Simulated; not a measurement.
## Single-point calculation, with input and output: CsBe2

The run: single-point calculation of CsBe2 (Fm-3m, 3 atoms in the cell). Method and program: DFT, PBE, plane waves, PAW, no spin polarisation.

The structure was made by swapping elements on the sites of another compound; it need not be a known phase. Figures and captions count atoms from 1; the log counts them from 0 in places.

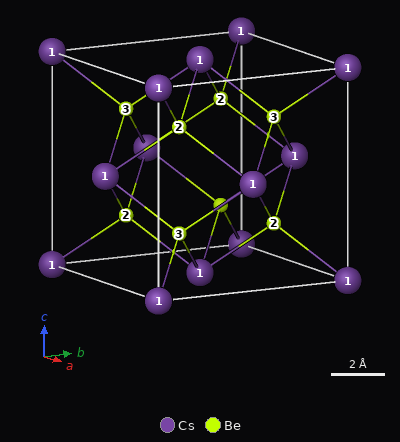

*The structure (ball-and-stick view of the cell 4 times as large as that of the calculation, set on its symmetry axes, seen at an oblique angle; atoms are numbered from 1 in the order of the input).*

Near neighbours in the crystal (not all of them lie inside the picture): Cs has 8 Be at 3.56 Å; Be has 4 Cs at 3.56 Å.

Input
```yaml
crystal:
  lattice:
    - [0.0, 4.1088834602, 4.1088834602]
    - [4.1088834602, 0.0, 4.1088834602]
    - [4.1088834602, 4.1088834602, 0.0]
  atoms:
    - { symbol: Cs, position: [0.0, 0.0, 0.0] }
    - { symbol: Be, position: [0.25, 0.25, 0.25] }
    - { symbol: Be, position: [0.75, 0.75, 0.75] }
basis:
  ecutwfc: "250 eV"
kpoints:
  mp_grid: { grid: [10, 10, 10] }
hamiltonian:
  xc: pbe
scf:
  occupations: { method: gaussian, width: 0.1 }
output:
  forces: true
  eigenvalues: true
  stress: true
accuracy: low
```

Run on 1 thread of Arm Neoverse V1, 24 GiB of memory available, shared host.

Launched with:
```bash
dft run input.yaml --threads 1 --pin off --max-ram 2560MiB --backend cpu --events-out ev --progress --plain --runs-dir out
```

Log
```
Warning: basis.ecutwfc = 250 eV is below the records' recommended 420 eV, and the density's cutoff is lower with it unless basis.ecutrho_ratio is high enough to keep the records' density cutoff: compare with a run at a higher cutoff
Engine: dft, aarch64-unknown-linux-gnu
Pseudopotentials: kind: paw
Pseudopotential: Cs, paw, valence charge 9, recommended cutoff 420 eV (normal), Cs.paw
Pseudopotential: Be, paw, valence charge 2, recommended cutoff 420 eV (normal), Be.paw
Functional definition: PBE
  parameter kappa = 0.804
  parameter beta = 0.06672455060314922
  exchange = pbe_x(kappa = kappa, mu = beta*pi^2/3)
  correlation = pbe_c(beta = beta)
Crystal: 3 atoms, lattice volume = 138.740 Å³
Basis set: ecut = 250 eV, 1243 PW (Γ), exchange–correlation on 60×60×60 points (8 copies of the dense FFT grid, shifted against one another)
Bands: 11, of which v1, the nominal top of the filled ones, is band 7 counted from 1 (6 counted from 0)
Symmetry: 48 space group operations
Space group: Fm-3m (ITA 225), of the structure as read, at distance tolerance 5.2e-5 Å
k-points: 47 of 1000
Non-local potential: Cs, projectors of the file, l = 0: 3, l = 1: 2, l = 2: 2, l = 3: 2
Non-local potential: Be, projectors of the file, l = 0: 2, l = 1: 2, l = 2: 1
PAW form: soft (Blöchl's): semilocal exchange-correlation on the pseudo side does not see the compensation charge
PAW one-centre angular grid: Cs, 194 points (default); XC on 64 Gauss nodes
PAW one-centre angular grid: Be, 110 points (default); XC on 64 Gauss nodes
Initial density: superposition of atomic densities (neutral atoms: chi_scale 0, normalization atom), corrected by the library's trained network
Initial wavefunctions: pseudopotential atomic-orbital guess
Functional: x = pbe(κ = 0.804, μ = 0.2195149727645171), c = pbe(β = 0.06672455060314922)
SCF iter   1: F=—  HF=-5850.226614 eV  |F-HF|=—  |Δ(HF+E_count)|=         —  Δρ=1.66e-3  dr2=2.80e-3  ethr=1.77e-3  ⟨swp⟩=7.6  Hψ=3667  notcnv=0
preconditioner: auto → Kerker (q_TF=auto, 1.839 Å⁻¹)  [metal: Δε(μ)=0.020 eV  Ē_g=7.186 eV  σ=0.100 eV  W_gap=0.11  n_scr=14 (ndim 8)  ℏωp=10.5 eV  f_vac=0.003  D(μ)=2.47/eV (n_scr^D=14)]
SCF iter   2: F=—  HF=-5850.229721 eV  |F-HF|=—  |Δ(HF+E_count)|=   3.11e-3  Δρ=9.28e-4  dr2=1.19e-3  ethr=2.15e-5  ⟨swp⟩=2.0  Hψ=961  notcnv=0
SCF iter   3: F=—  HF=-5850.231173 eV  |F-HF|=—  |Δ(HF+E_count)|=   1.45e-3  Δρ=1.66e-4  dr2=9.45e-5  ethr=9.18e-6  ⟨swp⟩=2.6  Hψ=755  notcnv=0
SCF iter   4: F=—  HF=-5850.231373 eV  |F-HF|=—  |Δ(HF+E_count)|=   1.99e-4  Δρ=7.02e-5  dr2=1.48e-5  ethr=7.27e-7  ⟨swp⟩=2.6  Hψ=795  notcnv=0
SCF iter   5: F=—  HF=-5850.231377 eV  |F-HF|=—  |Δ(HF+E_count)|=   4.44e-6  Δρ=2.42e-5  dr2=3.38e-6  ethr=1.14e-7  ⟨swp⟩=2.0  Hψ=626  notcnv=0
SCF iter   6: F=—  HF=-5850.231379 eV  |F-HF|=—  |Δ(HF+E_count)|=   1.85e-6  Δρ=6.46e-6  dr2=1.54e-7  ethr=2.60e-8  ⟨swp⟩=2.1  Hψ=625  notcnv=0
SCF iter   7: F=-5850.231379 eV  HF=-5850.231379 eV  |F-HF|=8.27e-9  |Δ(HF+E_count)|=   2.91e-7  Δρ=1.63e-6  dr2=7.89e-9  ethr=7.69e-10  ⟨swp⟩=5.1  Hψ=2256  notcnv=0
SCF 1 converged in 7 iterations: F = -5850.231379 eV  dr2 = 7.89e-9
  greatest PAW one-centre occupation: 0.929 electrons in one spin orbital (limit 2), on the Cs atom at site 0 (counted from 0), in its partial waves of l = 0
```

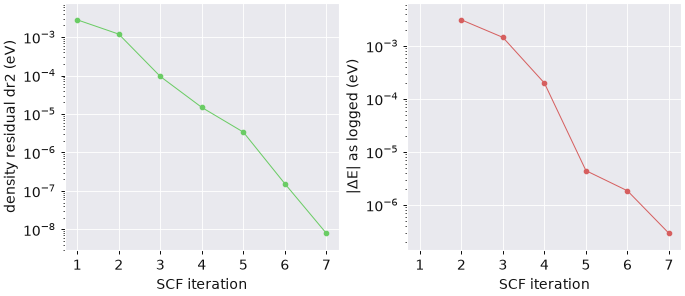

*Convergence of the self-consistent field: density residual dr2 and size of the energy change against the SCF iteration.*

The residual falls at every step.

```
SCF converged after 7 iterations
Free energy (F): -5850.231379 eV
Harris-Foulkes:  -5850.231379 eV  (|F-HF|=8.27e-9)
Internal energy: -5850.219171 eV  (E = F + TS)
E sigma→0 (E₀):  -5850.225275 eV
Entropy (-TS):   -0.012208 eV (-4.069 meV/atom)
Fermi energy:    1.850345 eV
--- Per-component energies (eV) ---
  E_band       = -87.006134
  E_kinetic    = 164.155531
  E_local      = -388.801828  (includes V_loc(G=0)·N_el)
  E_nonlocal   = 44.042418
  E_hartree    = 136.655840
  E_xc         = -204.424572
  E_vxc        = -155.768866  (∫ρ·V_xc dr)
  E_paw        = -5186.114649  (= ΣΔE_a)
  E_vpaw       = -23.944315  (= ΣTr[D̂ρ^β])
  E_aug_tail   = -0.000028  (compensation charges beyond the density's cutoff)
  E_ewald      = -415.731884
  E_smearing   = -0.012208  (= −TS)
  E_closure    = -0.000000  (closes the sum)
  Σ components = -5850.231379   (vs F -5850.231379, Δ=0.00e0)
--- Forces (eV/Å), atoms counted from 1 ---
  atom   1  Cs    -0.00000000     0.00000000     0.00000000
  atom   2  Be     0.00000000     0.00000000     0.00000000
  atom   3  Be    -0.00000000    -0.00000000     0.00000000
  max |Σ_I F_I| component: 5.78e-19 eV/Å
--- Stress (GPa, compression-positive) ---
        0.000995       0.000000       0.000000
       -0.000000       0.000995       0.000000
        0.000000       0.000000       0.000995
  P = ⅓ Tr σ = 0.0010 GPa (0.010 kbar)
--- Band table (eV; the first three rows and the last of 47) ---
  k-point 0: bands = ["-20.5813", "-7.4395", "-7.4395", "-7.4395", "-2.0409", "0.8848", "1.9439", "1.9439", "1.9439", "4.4872", "4.4872"]
  k-point 1: bands = ["-20.5809", "-7.4553", "-7.4416", "-7.4416", "-1.9646", "0.6647", "1.9872", "1.9872", "2.2123", "4.2867", "4.2867"]
  k-point 2: bands = ["-20.5800", "-7.4949", "-7.4470", "-7.4470", "-1.7538", "0.3000", "2.1038", "2.1038", "2.6848", "3.9602", "3.9602"]
  k-point 46: bands = ["-20.5763", "-7.5576", "-7.5270", "-7.4930", "-0.4240", "-0.4094", "1.3875", "1.8313", "3.0123", "3.5136", "4.2999"]
```

Summary

- outcome: converged
- space group (tolerance 0.01 Å): Fm-3m (225)
- electrons treated: 13
- free energy: −5850.2314 eV
- Fermi energy: 1.850 eV
- gap on the k-point mesh: none (metallic)
- pressure: 0.00 GPa
- largest force (length of the vector): under 0.001 eV/Å
- wall time: 2.5 s
- peak memory: 0.32 GiB

Notes

Settings chosen away from the usual ones: accuracy set to low; basis.ecutwfc set to 250 eV (from 420). These settings are looser than, or depart from, a standard set-up, so the numbers are not reference values for this system. Warnings of the run: the cutoff is below the recommended one. The input asks for low accuracy.
